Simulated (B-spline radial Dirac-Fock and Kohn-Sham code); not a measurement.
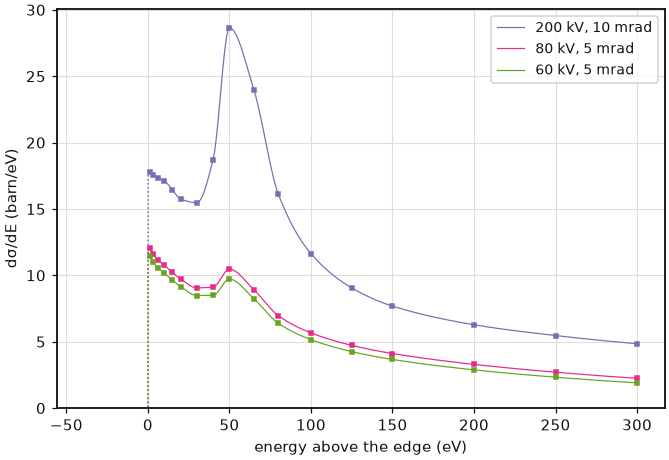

Energy-differential cross section of an inner-shell edge in electron energy loss, for the beam voltage and collection angle in the key. It refers to atomic Lv, O5 (5d5/2) edge at 347.6 eV (a computed orbital energy). Method: the first Born approximation on oscillator strengths in a Dirac–Hartree–Slater potential with a Latter tail, continuum alone (no white lines or fine structure) (computed with a B-spline radial code).

Q: What partial cross section goes with a 100 eV window at 200 kV, 10 mrad?

A: 1880 barn.
